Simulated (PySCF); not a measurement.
**Frequency calculation, with input and output: C$_{2}$H$_{4}$F$_{2}$O**

The run: frequency calculation of C$_{2}$H$_{4}$F$_{2}$O. Method and program: B3LYP/pcSseg-1 displacements along normal modes, gas phase (PySCF 2.14.0).

The input sets isotopic masses.

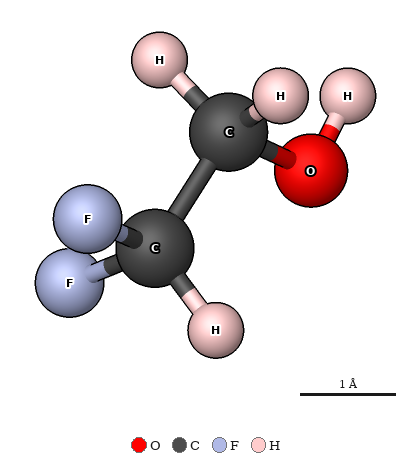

Fig. 1: The structure as given in the input (ball-and-stick view, seen at a tilt).

**Results in brief**

- outcome: converged
- wavenumbers, lowest and highest: 114 and 3802 cm⁻¹
- hardware: 1 CPU thread, shared host
- wall time: 2.7 min
- peak memory: 0.59 GiB

**Input file**
```
{"job": {"xc": "B3LYP", "basis": "pcSseg-1", "grid": 2, "temperatures": [200, 298.15], "kind": "vib", "mass_numbers": [16, 12, 12, 19, 19, 1, 2, 1, 1]}, "charge": 0, "multiplicity": 1}
O      1.316078    -0.799753     0.037769
C      0.471994     0.335226    -0.004520
C     -0.953088    -0.163655     0.076787
F     -1.306252    -0.793342    -1.081494
F     -1.788799     0.912133     0.234081
H      2.217545    -0.526638    -0.176107
H      0.641589     1.013375     0.845504
H      0.573255     0.907324    -0.938216
H     -1.118076    -0.860696     0.905477
```

The first line tells a small driver script what to run in PySCF; the rest is the geometry in Å.

Command:
```bash
OMP_NUM_THREADS=1 python <driver script> task.json out
```

**Log**
```
mode    cm-1    km/mol   phi_rrr   E(+)/cm-1  E(-)/cm-1
  1    113.72    15.85      20.1      24.66      21.00
  2    177.87   118.23     179.6     259.20     249.65
  3    250.54     6.36      21.2      46.03      44.91
  4    429.20     6.26       8.7      77.36      77.21
  5    466.28    16.31       8.1      83.92      84.59
  6    572.50     6.16     -54.2     101.35     104.87
  7    789.63    18.15      80.2     145.18     139.52
  8    949.81     1.71     102.3     175.52     167.11
  9   1050.57   127.41    -104.2     186.04     192.85
 10   1098.07   192.75     180.8     204.43     191.61
 11   1117.68    61.13      17.7     201.98     200.66
 12   1133.60    85.30     105.9     208.11     200.11
 13   1240.12    26.88       4.2     224.13     223.42
 14   1336.99     6.65      -8.3     240.38     241.47
 15   1354.85    17.91      27.2     245.23     243.17
 16   1385.33    18.15     -16.5     249.22     250.86
 17   1456.49    24.46     -47.3     260.36     264.34
 18   2210.45    27.03   -1240.1     356.50     445.54
 19   3021.99    23.25   -1938.9     479.97     619.29
 20   3087.06    38.15   -1934.8     491.81     630.77
 21   3802.10    56.85    2618.8     786.89     598.93
```

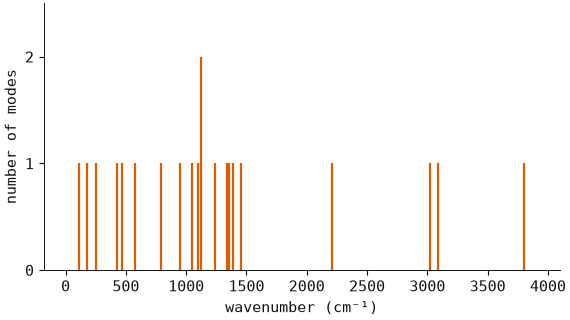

Fig. 2: Harmonic vibrational wavenumbers from the force constants; neighbouring modes closer than 17 cm⁻¹ are counted in one stick. 21 modes from 114 to 3802 cm⁻¹, none imaginary.

Hardware used: one thread of AMD EPYC 9R45. The machine was shared with other jobs.
